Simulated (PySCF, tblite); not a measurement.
# C₇H₁₂Ge: geometry, infrared bands and NMR shifts

Wanted: the infrared bands and NMR shifts of C₇H₁₂Ge (`C=C[C@H](C)C1=[CH][GeH2][CH2]1`), by calculation.

The runs use tblite 0.8.0 and PySCF 2.14.0, with density-fitted response routines of our own; the level of theory stands in each step. All values are computed, except where a source is named. Atoms are numbered from 0 throughout.

**1. The starting structure**

20 atoms, charge 0, multiplicity 1; geometry from: force field or distance geometry start.

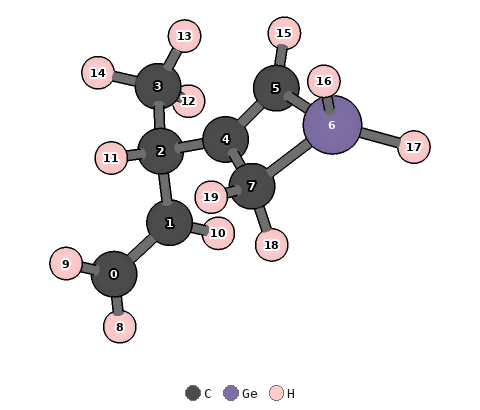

The starting geometry (carbon dark grey, germanium purple, hydrogen pink), atoms numbered; sticks join atoms by distance.

**2. Relaxing the molecule with GFN2-xTB**

The job: settings as JSON, then the geometry in Å.

```
{"job": {"kind": "relax", "xc": "GFN2-xTB", "basis": "xTB"}, "charge": 0, "multiplicity": 1}
C      2.339100    -0.308200    -1.696100
C      1.445800    -0.818300    -0.818900
C      0.975900     0.072400     0.272100
C      1.328700    -0.465700     1.588400
C     -0.532700     0.243200     0.225000
C     -1.516700     0.023900     1.038500
Ge    -3.035000     0.557600     0.055600
C     -1.385800     0.743100    -0.833700
H      2.700900    -0.960700    -2.494700
H      2.661400     0.729700    -1.609500
H      1.118200    -1.871400    -0.904700
H      1.363000     1.083800     0.054300
H      1.430700    -1.574300     1.501300
H      0.556300    -0.224500     2.344500
H      2.283000     0.005200     1.911700
H     -1.468200    -0.384700     2.105700
H     -3.748200     1.843300     0.540100
H     -3.965300    -0.622600    -0.314100
H     -1.349200     0.140600    -1.803300
H     -1.207200     1.798300    -1.165200
```

Launch:

```bash
OMP_NUM_THREADS=1 python probes_run.py task.json out
```

The driver reads the jobs from task.json and runs them one after another.

Log:

```text
step      E/eV     max force
  0    -622.45274    7.068
  1    -623.24900    4.038
  2    -623.48504    1.202
  3    -623.61267    1.218
  4    -623.71158    0.978
  5    -623.74087    0.550
  6    -623.76506    0.425
  7    -623.80379    0.469
  8    -623.81871    0.370
  9    -623.83146    0.256
 10    -623.83955    0.263
 11    -623.85077    0.289
 12    -623.86000    0.270
 13    -623.86621    0.157
 14    -623.87034    0.144
 15    -623.87493    0.206
 16    -623.88056    0.255
 17    -623.88687    0.248
 18    -623.89288    0.169
 19    -623.89865    0.186
 20    -623.90499    0.220
 21    -623.91180    0.230
 22    -623.91768    0.181
 23    -623.92179    0.141
 24    -623.92472    0.122
 25    -623.92743    0.139
 26    -623.93042    0.168
 27    -623.93347    0.158
 28    -623.93600    0.111
 29    -623.93790    0.100
 30    -623.93967    0.096
 31    -623.94181    0.134
 32    -623.94432    0.134
 33    -623.94666    0.105
 34    -623.94849    0.095
 35    -623.94983    0.100
 36    -623.95130    0.145
 37    -623.95288    0.114
 38    -623.95543    0.090
 39    -623.95630    0.084
 40    -623.95827    0.106
 41    -623.95960    0.095
 42    -623.96114    0.089
 43    -623.96227    0.091
 44    -623.96316    0.071
 45    -623.96381    0.061
 46    -623.96441    0.079
 47    -623.96504    0.078
 48    -623.96575    0.058
 49    -623.96636    0.062
 50    -623.96684    0.051
 51    -623.96733    0.066
 52    -623.96770    0.046
 53    -623.96799    0.041
 54    -623.96824    0.039
 55    -623.96856    0.049
 56    -623.96894    0.060
 57    -623.96930    0.040
 58    -623.96960    0.040
 59    -623.96988    0.040
 60    -623.97017    0.048
 61    -623.97044    0.037
 62    -623.97063    0.030
 63    -623.97077    0.027
 64    -623.97090    0.030
 65    -623.97101    0.023
 66    -623.97109    0.020
 67    -623.97116    0.019
 68    -623.97125    0.024
 69    -623.97135    0.026
 70    -623.97145    0.029
 71    -623.97153    0.027
 72    -623.97161    0.022
 73    -623.97169    0.028
 74    -623.97179    0.024
 75    -623.97187    0.021
 76    -623.97193    0.021
 77    -623.97202    0.025
 78    -623.97216    0.031
 79    -623.97234    0.039
 80    -623.97252    0.033
 81    -623.97268    0.030
 82    -623.97284    0.029
 83    -623.97300    0.034
 84    -623.97317    0.035
 85    -623.97332    0.029
 86    -623.97346    0.027
 87    -623.97366    0.040
 88    -623.97392    0.043
 89    -623.97419    0.037
 90    -623.97437    0.030
 91    -623.97446    0.022
 92    -623.97455    0.031
 93    -623.97464    0.035
 94    -623.97473    0.024
 95    -623.97482    0.023
 96    -623.97489    0.018
 97    -623.97495    0.021
 98    -623.97500    0.016
 99    -623.97504    0.016
100    -623.97509    0.017
101    -623.97517    0.031
102    -623.97527    0.036
103    -623.97536    0.023
104    -623.97543    0.024
105    -623.97548    0.021
106    -623.97554    0.030
107    -623.97560    0.028
108    -623.97564    0.015
109    -623.97566    0.014
110    -623.97568    0.014
111    -623.97571    0.022
112    -623.97577    0.025
113    -623.97582    0.017
114    -623.97585    0.012
115    -623.97588    0.015
116    -623.97591    0.022
117    -623.97596    0.024
118    -623.97601    0.019
119    -623.97606    0.019
120    -623.97612    0.020
121    -623.97622    0.028
122    -623.97639    0.043
123    -623.97660    0.044
124    -623.97678    0.024
125    -623.97688    0.020
126    -623.97693    0.021
127    -623.97701    0.023
128    -623.97711    0.023
129    -623.97721    0.021
130    -623.97728    0.019
131    -623.97735    0.019
132    -623.97742    0.022
133    -623.97749    0.024
134    -623.97755    0.019
135    -623.97760    0.017
136    -623.97765    0.014
137    -623.97769    0.013
138    -623.97772    0.014
139    -623.97774    0.012
140    -623.97777    0.012
141    -623.97779    0.011
142    -623.97781    0.011
143    -623.97783    0.007
```

Step by step: (not every step is listed)

```tsv
step	energy from step 0 (eV)	largest force (eV/Å)
0	0.0000	7.0684
1	-0.7963	4.0383
2	-1.0323	1.2022
3	-1.1599	1.2177
4	-1.2588	0.9780
5	-1.2881	0.5498
6	-1.3123	0.4246
7	-1.3511	0.4694
8	-1.3660	0.3703
21	-1.4591	0.2300
34	-1.4958	0.0951
47	-1.5123	0.0777
60	-1.5174	0.0482
73	-1.5190	0.0279
86	-1.5207	0.0271
99	-1.5223	0.0163
112	-1.5230	0.0251
125	-1.5241	0.0196
138	-1.5250	0.0136
139	-1.5250	0.0115
140	-1.5250	0.0121
141	-1.5251	0.0108
142	-1.5251	0.0106
143	-1.5251	0.0073
```

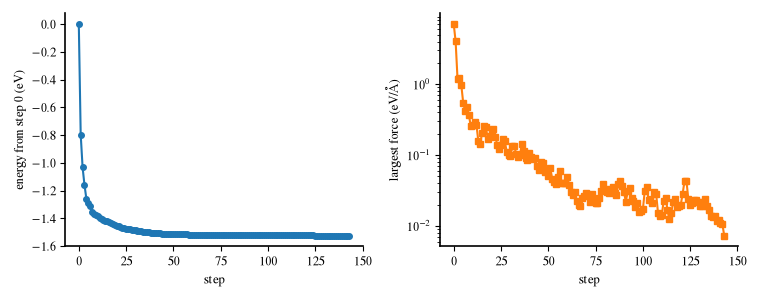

Energy and largest force along the relaxation.

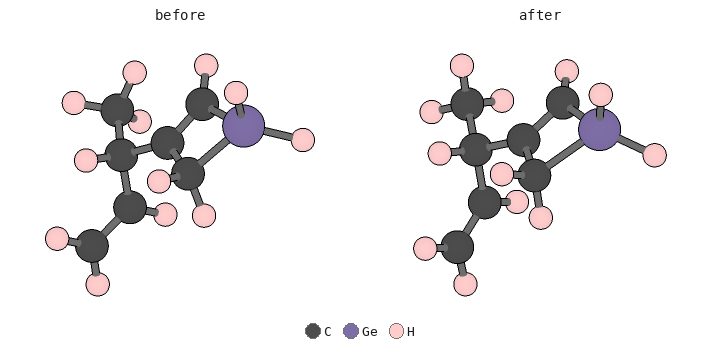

The geometry before (left) and after (right).

Close pairs (by a distance rule), those that changed most:

```tsv
bond	before (Å)	after (Å)	change (Å)
Ge6–C7	1.883	2.001	+0.118
C5–H15	1.144	1.077	-0.067
C5–Ge6	1.886	1.950	+0.065
C2–C3	1.465	1.528	+0.063
C4–C7	1.449	1.511	+0.063
C7–H18	1.142	1.090	-0.052
C4–C5	1.295	1.339	+0.044
Ge6–H16	1.548	1.511	-0.037
```

The final coordinates are the input of the step that follows.

**3. Infrared spectrum with GFN2-xTB**

The job: settings as JSON, then the geometry in Å.

```
{"job": {"kind": "ir", "xc": "GFN2-xTB", "basis": "xTB"}, "charge": 0, "multiplicity": 1}
C      2.063369    -0.369823    -1.810133
C      1.396097    -0.770019    -0.744730
C      0.919222     0.137442     0.355926
C      1.389434    -0.379364     1.715108
C     -0.575149     0.231602     0.261236
C     -1.527056    -0.231166     1.081599
Ge    -2.983423     0.432284    -0.033259
C     -1.249054     0.907986    -0.910057
H      2.374764    -1.055309    -2.580512
H      2.329005     0.664647    -1.958886
H      1.133337    -1.812370    -0.617263
H      1.332499     1.139591     0.185974
H      1.023817    -1.389201     1.886314
H      1.022080     0.263477     2.511905
H      2.476644    -0.396811     1.751823
H     -1.383332    -0.762916     2.007319
H     -3.853263     1.556256     0.480512
H     -3.892390    -0.551200    -0.733356
H     -1.011457     0.432005    -1.861075
H     -0.990291     1.963566    -0.991481
```

Log:

```text
mode    cm-1     km/mol
  1      35.1      0.06
  2      57.6      0.01
  3      93.5      0.06
  4     185.0      0.42
  5     216.3      0.78
  6     234.2      0.22
  7     282.0      2.06
  8     350.7      1.23
  9     374.7     11.50
 10     410.6     33.34
 11     462.4     10.52
 12     520.1     14.57
 13     540.6     10.68
 14     553.1    107.62
 15     591.7     44.22
 16     658.3     10.75
 17     705.2     60.52
 18     742.4     15.92
 19     818.2    261.56
 20     822.6     17.72
 21     867.2     44.36
 22     895.9     14.59
 23     914.3     25.76
 24     981.3      8.44
 25    1021.8     10.25
 26    1033.9     11.13
 27    1050.1      3.49
 28    1085.7      1.46
 29    1109.5      0.95
 30    1130.9      1.76
 31    1169.0      1.22
 32    1209.7     10.88
 33    1248.6      3.16
 34    1294.1      4.84
 35    1314.7      0.52
 36    1405.0      2.12
 37    1417.6      3.35
 38    1439.6      2.55
 39    1498.4      2.49
 40    1504.0      3.09
 41    1626.6     44.50
 42    1713.1     11.96
 43    1870.7    395.48
 44    1946.3    585.17
 45    2909.8     33.84
 46    2959.7     43.71
 47    2977.1     35.24
 48    3030.0     41.54
 49    3032.7     33.73
 50    3038.3     16.11
 51    3055.0     38.58
 52    3078.1     52.60
 53    3093.5     26.57
 54    3118.3     57.88
```

Which atoms move in the most intense modes:

```tsv
cm⁻¹	km/mol	atoms
553	107.6	H16 47 %, H17 43 %
705	60.5	C5 19 %, H15 19 %, H19 16 %, C7 12 %
818	261.6	H17 42 %, H16 40 %
1627	44.5	C4 58 %, C5 35 %
1871	395.5	H17 50 %, H16 49 %
1946	585.2	H16 49 %, H17 49 %
3078	52.6	H15 92 %
3118	57.9	H8 62 %, H9 26 %
```

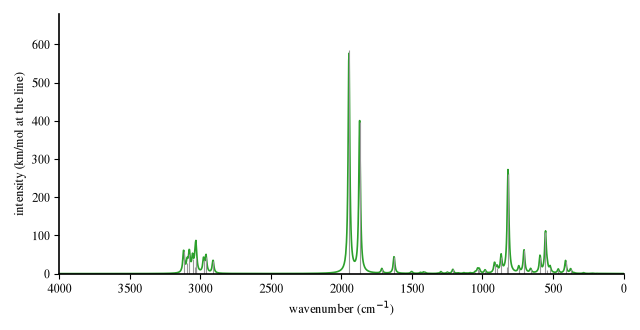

The infrared spectrum from these modes, unscaled. Lines are broadened to a width of 14 cm⁻¹ (Lorentzian).

**4. Nuclear shieldings: PBE0/pcSseg-1**

Same as in step 3 but for these lines:

```diff
@@ -1,2 +1,2 @@
-{"job": {"kind": "ir", "xc": "GFN2-xTB", "basis": "xTB"}, "charge": 0, "multiplicity": 1}
+{"job": {"kind": "nmr", "xc": "PBE0", "basis": "pcSseg-1"}, "charge": 0, "multiplicity": 1}
 C      2.063369    -0.369823    -1.810133
```

Level: GIAO PBE0/pcSseg-1 NMR shielding, non-relativistic, gas phase.

Log:

```text
coarse grid: 73344 points
cycle   1  E = -2349.9436118287  dE =  2.908e-01  |g| = 9.564e-01  |ddm| = 4.154e+00
cycle   2  E = -2349.8928020284  dE =  5.081e-02  |g| = 1.022e+00  |ddm| = 1.253e+00
cycle   3  E = -2350.0408492771  dE = -1.480e-01  |g| = 1.162e-01  |ddm| = 8.497e-01
cycle   4  E = -2350.0434930601  dE = -2.644e-03  |g| = 5.704e-02  |ddm| = 1.742e-01
cycle   5  E = -2350.0443047457  dE = -8.117e-04  |g| = 1.366e-02  |ddm| = 6.178e-02
cycle   6  E = -2350.0443473164  dE = -4.257e-05  |g| = 4.555e-03  |ddm| = 1.512e-02
cycle   7  E = -2350.0443524482  dE = -5.132e-06  |g| = 9.875e-04  |ddm| = 5.577e-03
final grid: 155960 points
cycle   8  E = -2350.0443222854  dE =  2.493e-07  |g| = 1.559e-03  |ddm| = 4.356e-03
cycle   9  E = -2350.0443210216  dE =  1.264e-06  |g| = 2.757e-03  |ddm| = 4.490e-03
cycle  10  E = -2350.0443228751  dE = -1.854e-06  |g| = 2.495e-04  |ddm| = 2.785e-03
cycle  11  E = -2350.0443228888  dE = -1.370e-08  |g| = 4.398e-05  |ddm| = 2.649e-04
cycle  12  E = -2350.0443228892  dE = -3.743e-10  |g| = 1.311e-05  |ddm| = 5.389e-05
converged SCF energy = -2350.0443228892

GIAO shielding tensors (ppm)
atom      isotropic    diamagn.    paramagn.     s11        s22        s33       span
  0 C       64.745     253.827    -189.082    -46.889     83.230    157.893    204.783
  1 C       35.340     257.541    -222.201    -84.531     47.830    142.721    227.253
  2 C      134.932     243.560    -108.628    118.962    140.751    145.084     26.122
  3 C      167.534     247.789     -80.255    155.472    162.695    184.436     28.964
  4 C       10.286     261.611    -251.325   -108.048     14.261    124.644    232.692
  5 C       54.588     253.818    -199.230    -38.141     51.535    150.370    188.511
  6 Ge    1492.216    2757.288   -1265.072   1412.662   1511.345   1552.642    139.980
  7 C      161.465     249.012     -87.548    144.821    154.263    185.310     40.488
  8 H       26.380      29.239      -2.859     23.256     25.468     30.415      7.159
  9 H       26.266      32.002      -5.736     22.375     25.841     30.582      8.207
 10 H       26.077      33.068      -6.991     23.028     25.947     29.255      6.227
 11 H       29.061      33.561      -4.500     26.372     28.895     31.916      5.544
 12 H       30.473      31.641      -1.168     27.181     28.981     35.255      8.074
 13 H       30.421      30.939      -0.517     26.318     28.326     36.621     10.303
 14 H       30.537      29.386       1.152     26.154     28.413     37.045     10.891
 15 H       25.704      33.914      -8.210     23.504     25.470     28.138      4.633
 16 H       26.794      29.082      -2.288     20.652     21.657     38.072     17.420
 17 H       26.829      29.046      -2.216     20.632     21.812     38.044     17.412
 18 H       29.237      30.987      -1.750     24.833     29.023     33.854      9.021
 19 H       29.818      30.896      -1.078     25.641     28.492     35.322      9.681
```

Wall time 87 s (1 thread of Arm Neoverse N1, shared host); peak memory 0.97 GiB.

Shifts follow as δ = σ(reference) − σ, with reference shieldings (ppm) from runs at the same level and on the same kind of geometry: ¹H TMS 31.72, ¹³C TMS 186.9, ⁷³Ge GeMe4 1331. The references are single molecules in the gas phase. Atoms listed in one row are averaged.

```tsv
atoms	environment	σ (ppm)	δ (ppm)
C4	fully substituted alkene carbon	10.3	176.6
C1	alkene CH	35.3	151.6
C5	alkene CH	54.6	132.3
C0	terminal =CH2 carbon	64.7	122.2
C2	allylic sp3 CH	134.9	52.0
C7	allylic sp3 CH2 bonded to Ge	161.5	25.5
C3	methyl carbon	167.5	19.4
H15	hydrogen on an alkene CH	25.70	6.01
H10	hydrogen on an alkene CH	26.08	5.64
H9	hydrogen on a terminal =CH2 carbon	26.27	5.45
H8	hydrogen on a terminal =CH2 carbon	26.38	5.34
H16	hydrogen on a germanium bonded to 2 C, in a 4-membered ring	26.79	4.92
H17	hydrogen on a germanium bonded to 2 C, in a 4-membered ring	26.83	4.89
H11	hydrogen on an allylic sp3 CH	29.06	2.66
H18	hydrogen on an allylic sp3 CH2 bonded to Ge	29.24	2.48
H19	hydrogen on an allylic sp3 CH2 bonded to Ge	29.82	1.90
H12, H13, H14	hydrogen on a methyl carbon	30.48	1.24
Ge6	germanium bonded to 2 C, 2 H, in a 4-membered ring	1492	-161
```

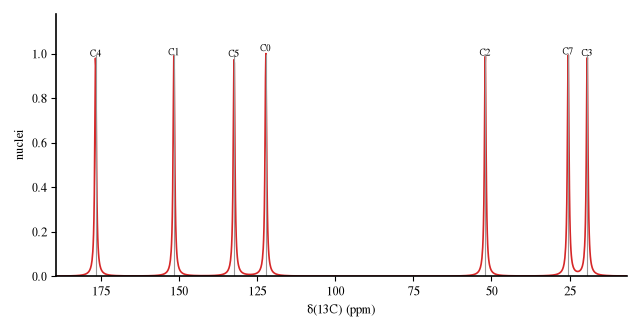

¹³C lines at the computed shifts, without couplings. Lines are broadened to a width of 0.63 ppm (Lorentzian).

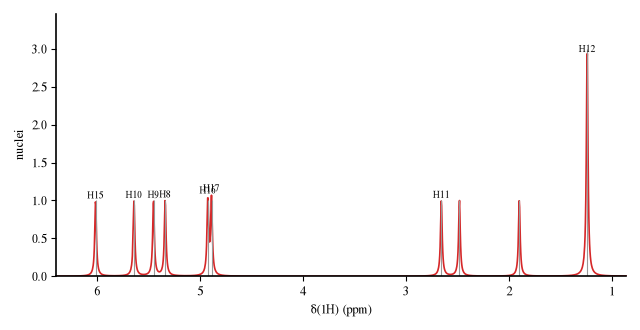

¹H lines at the computed shifts, without couplings. Lines are broadened to a width of 0.02 ppm (Lorentzian).

The run also stored atomic charges by several schemes (e):

```tsv
atoms	Mulliken	IAO	Hirshfeld	ESP fit
C0	-0.13	-0.33	-0.10	-0.48
C1	-0.16	-0.12	-0.03	-0.11
C2	-0.26	-0.12	-0.02	0.21
C3	-0.19	-0.42	-0.12	-0.57
C4	-0.16	0.04	0.01	0.18
C5	-0.33	-0.42	-0.16	-0.50
Ge6	0.49	0.62	0.33	0.47
C7	-0.36	-0.51	-0.16	-0.53
```

Hirshfeld charges:

C0 -0.10; C1 -0.03; C2 -0.02; C3 -0.12; C4 0.01; C5 -0.16; Ge6 0.33; C7 -0.16; H8 0.05; H9 0.04; H10 0.04; H11 0.04; H12 0.04; H13 0.04; H14 0.04; H15 0.04; H16 -0.07; H17 -0.07; H18 0.03; H19 0.03

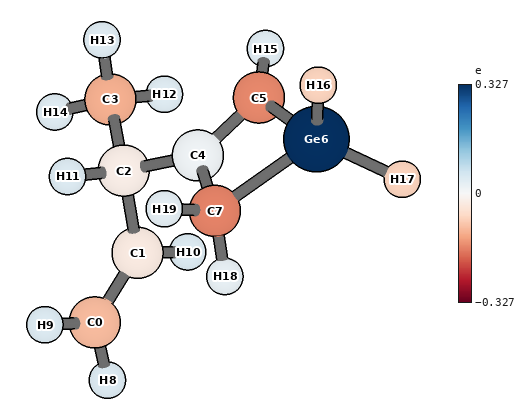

Hirshfeld charges, as colours on the atoms.

Mayer bond orders: C0–C1 1.98, C1–C2 0.98, C2–C3 1.05, C2–C4 0.94, C4–C5 1.75, C5–Ge6 0.93, Ge6–C7 0.94, C7–C4 0.99.

Ring of atoms C4, C5, Ge6, C7: NICS(0) 0.8, NICS(1) -2.3, NICS(1)zz 3.9 ppm (means of both faces).

**5. Summary of results**

```
                                                              quantity                                                           value
                             strongest single infrared mode (GFN2-xTB)                                           1946 cm⁻¹, 585 km/mol
                                          zero-point energy (GFN2-xTB)                                                   99.6 kcal/mol
                                ¹³C shifts against TMS (PBE0/pcSseg-1)                176.6, 151.6, 132.3, 122.2, 52.0, 25.5, 19.4 ppm
¹H shifts against TMS (PBE0/pcSseg-1, means over atoms taken as alike)  6.01, 5.64, 5.45, 5.34, 4.92, 4.89, 2.66, 2.48, 1.90, 1.24 ppm
                             ⁷³Ge shifts against GeMe4 (PBE0/pcSseg-1)                                                        -161 ppm
```

What this shows: Over 143 steps the energy fell by 1.525 eV; of the close pairs, Ge6–C7 changed most, 1.883 to 2.001 Å. No mode is imaginary among the 54: a minimum at this level. The strongest single mode, at 1946 cm⁻¹, moves mainly H16 and H17. GFN2-xTB is a fitted tight-binding method: band positions and strengths are rough. Its intensities can rank the bands wrongly. Spin-orbit coupling is left out, which matters for shieldings and couplings at and beside the heavy atoms.
